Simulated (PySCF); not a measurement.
# C4H9P (SMILES CC1CPC1): what the fields show

Input file:

```
{"job": {"kind": "uv", "xc": "PBE0", "basis": "def2-SVPD", "nstates": 5, "ntriplets": 2}, "charge": 0, "multiplicity": 1}
C     -1.654853     0.087270    -0.326092
C     -0.162508    -0.088441    -0.332362
C      0.678146     1.066245     0.051624
P      2.070208    -0.002695     0.709803
C      0.530009    -1.004599     0.670440
H     -1.911720     0.877898    -1.017109
H     -2.186062    -0.792984    -0.691266
H     -2.023360     0.476131     0.628074
H     -0.040735    -0.428488    -1.362371
H      0.212639     1.637762     0.855066
H      0.918746     1.825178    -0.667047
H      2.521865    -0.217498    -0.607358
H     -0.040874    -0.940043     1.605398
H      0.739058    -2.063284     0.500453
```

Launched as:

```sh
OMP_NUM_THREADS=1 python probes_run.py task.json out
```

Geometry: GFN2-xTB, normal-mode sample at 300 K.

Theory: PBE0/def2-SVPD, SCF density, gas phase in PySCF.

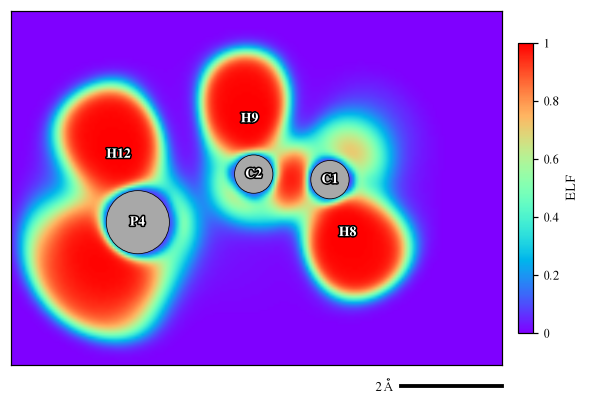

Figure 1. ELF on the plane of atoms C1, C2 and H9. Grey discs cover the atomic cores.

**Read the bonding off the picture.**

- The plane passes through C, P and H nuclei.
- C–C (1.50 Å): the ELF peaks at about 0.95 between the atoms, as expected for localised, covalent bonding.
- C–H (1.09 Å): the ELF climbs to about 1 towards the hydrogen, as it does in any bond to H (a covalent bond by its length).
- P–H (1.41 Å): the ELF climbs to about 1 towards the hydrogen.
- The ELF also peaks beside P4, away from the bonds: lone-pair regions.

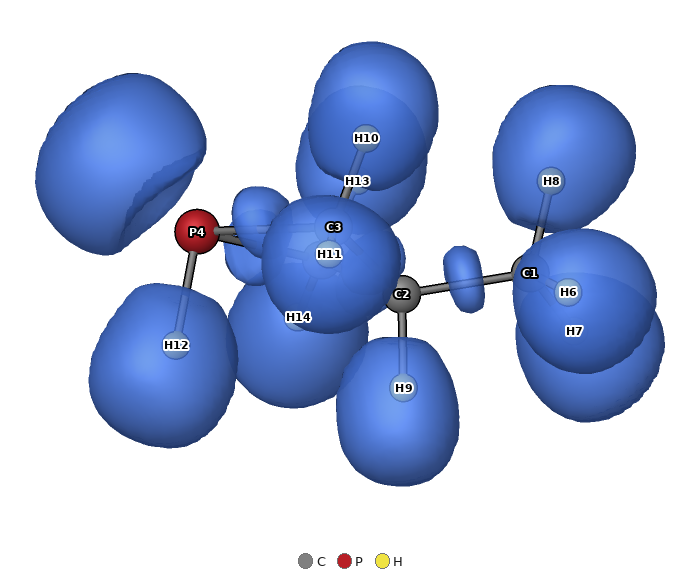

Figure 2. Isosurface of the ELF at 0.85 (blue), seen from one side. Core shells and regions of very low density are left out.

**Identify the bonds, lone pairs and shells in this picture.**

The ELF exceeds this value in three regions between bonded C–C atoms (shared pairs), two regions between bonded C–P atoms (shared pairs), nine regions around hydrogen nuclei and one lobe on P, pointing away from the bonds (lone pairs).


C–C (1.48 Å): the ELF peaks at about 0.95 between the atoms; a shared electron pair. C–P (1.84 Å): the ELF peaks at about 0.95 between the atoms (a shared electron pair).

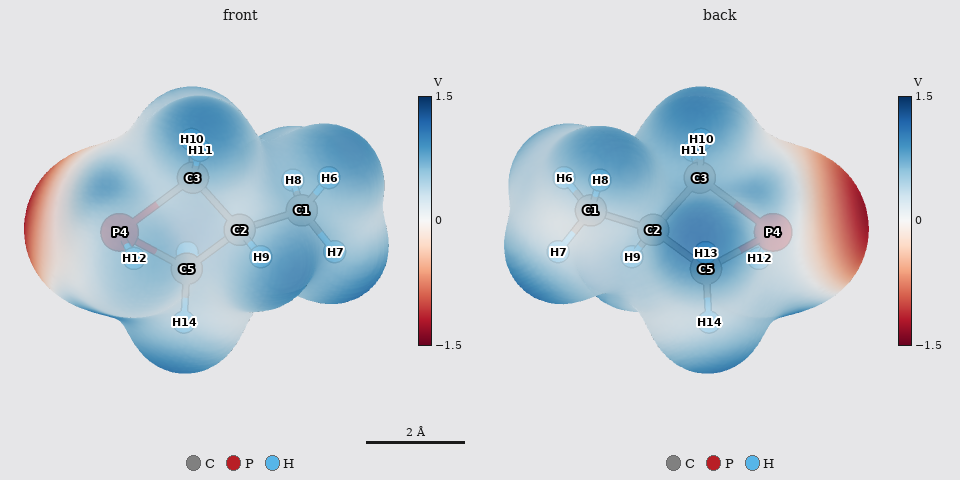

Figure 3. The electrostatic potential painted on the density surface at 0.004 e/bohr³, seen from the front and from behind; red is negative and blue positive.

**Which sites attract a positive test charge, and which a negative one?**

A positive charge is drawn to the negative regions and a negative charge to the positive ones. The most negative region (about −1.3 V, or −30 kcal/mol for a unit charge) lies over P4, the most positive (about +1.1 V, or +25 kcal/mol for a unit charge) over H7, H13 and H14.

**How polar is the molecule by this calculation?**

Its dipole moment is 1.54 D.

Timing: the TDDFT PBE0/def2-SVPD run behind this (14 atoms in its input) needed 58 s (wall time) on one thread (processor not recorded).
